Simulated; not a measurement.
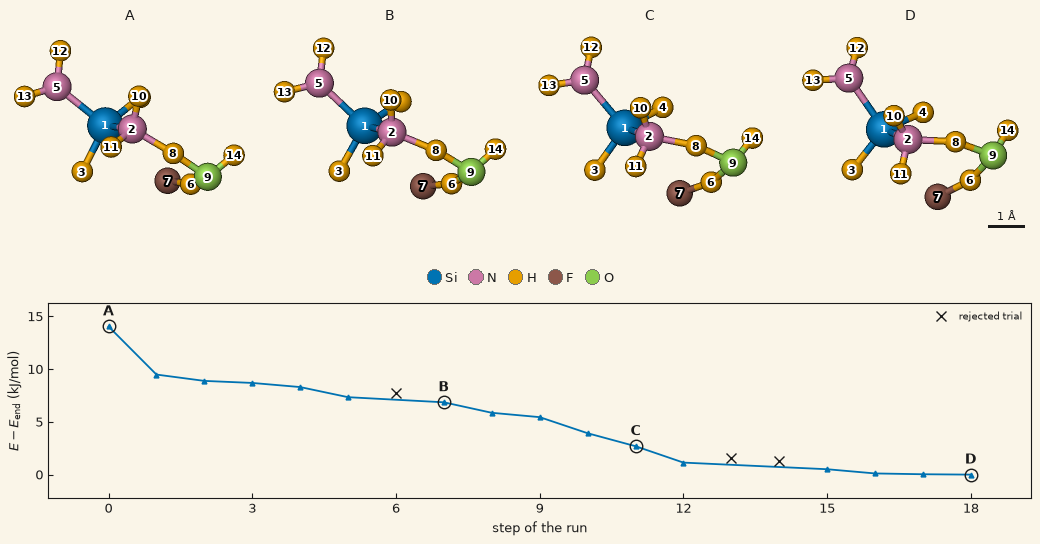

Frames of a constrained relaxation of SiN2H9OF, marked on the history of the run. The picture is a ball-and-stick view, seen from a free direction.

The reaction that was planned forms Si1–F7, H6–O9, N2–H8 and breaks Si1–N2, H6–F7, H8–O9 (atoms numbered from 1 in input order).

Level of theory: RKS PBE0-D4/def2-SVP.

Input
```yaml
crystal:
  periodic: [false, false, false]
  atoms:
    - {symbol: Si, position_ang: [-0.456300, -0.483200, -0.746000]}
    - {symbol: N, position_ang: [0.164800, -0.186400, 0.954900]}
    - {symbol: H, position_ang: [0.627300, -1.173700, -1.410700]}
    - {symbol: H, position_ang: [-1.242200, 0.706300, -1.017400]}
    - {symbol: N, position_ang: [-1.680300, -1.700400, -0.671300]}
    - {symbol: H, position_ang: [1.553600, 1.576600, -0.371300]}
    - {symbol: F, position_ang: [1.125200, 1.209500, -1.396100]}
    - {symbol: H, position_ang: [0.984700, 0.863400, 0.985900]}
    - {symbol: O, position_ang: [1.698500, 1.786100, 0.800000]}
    - {symbol: H, position_ang: [-0.583100, -0.023300, 1.615900]}
    - {symbol: H, position_ang: [0.713700, -0.962200, 1.299800]}
    - {symbol: H, position_ang: [-2.625700, -1.515800, -0.386500]}
    - {symbol: H, position_ang: [-1.474800, -2.682600, -0.626800]}
    - {symbol: H, position_ang: [1.194600, 2.585700, 0.969600]}
basis:
  gaussian: {orbitals: def2-SVP}
hamiltonian: {xc: pbe0, dispersion: d4}
relax: {f_tol: 0.04, max_steps: 150, escape_saddle: false, constraints: [{distance: [0, 6]}, {distance: [5, 8]}, {distance: [1, 7]}, {distance: [0, 1]}, {distance: [5, 6]}, {distance: [7, 8]}]}
```

Run as
```bash
dft run in.yaml --threads 8 --pin off --events-out ev --progress --plain --max-ram 19148MiB
```

### What happens along the run?

The largest move after the best rigid fit is that of H10, 0.96 Å. Largest moves by element: H 0.96 Å, F 0.77 Å, O 0.64 Å, N 0.45 Å, Si 0.14 Å. Among the contacts that change: Si1–H3 1.447 → 1.482 Å, Si1–N5 1.728 → 1.744 Å, N2–H10 1.011 → 1.020 Å, N5–H12 1.004 → 1.013 Å. Among the angles between lasting bonds that change: H3–Si1–H4 135.3° → 121.3°, N2–H8–O9 169.6° → 158.5°, H8–N2–H10 108.2° → 118.5°. Among other motions, groups turn about Si1–N2 by about 50°. After 15 accepted moves (18 points after the start) the energy has fallen by 14.0 kJ/mol. Largest force component left free by the constraints: 0.52 eV/Å at the start, 0.025 eV/Å at the end. The line search rejected the trial steps at points 6, 13, 14 of the run, counted from 0. From step 0 to 7: H10 moves most (0.29 Å), energy −7.19 kJ/mol. From step 7 to 11: H atoms move most (0.39 Å), energy −4.16 kJ/mol. From step 11 to 18: H atoms move most (0.30 Å), energy −2.69 kJ/mol.

```
step  E − E(0), kJ/mol  largest force component, eV/Å      note
   0              0.00                         0.5208          
   1             -4.56                         0.1213          
   2             -5.16                         0.1005          
   3             -5.35                         0.1796          
   4             -5.74                         0.2092          
   5             -6.70                         0.0595          
   6             -6.33                         0.5850  rejected
   7             -7.19                         0.0652          
   8             -8.18                         0.1793          
   9             -8.60                         0.4937          
  10            -10.12                         0.2970          
  11            -11.35                         0.1346          
  12            -12.91                         0.1049          
  13            -12.46                         0.6460  rejected
  14            -12.75                         0.2052  rejected
  15            -13.53                         0.0403          
  16            -13.93                         0.1005          
  17            -14.01                         0.0688          
  18            -14.05                         0.0253
```

A run of the PBE0-D4/def2-SVP calculation behind this (14 atoms in its input) took 23 s of wall time on 8 threads of Arm Neoverse V2. The host was shared with other jobs. The program was a development build.
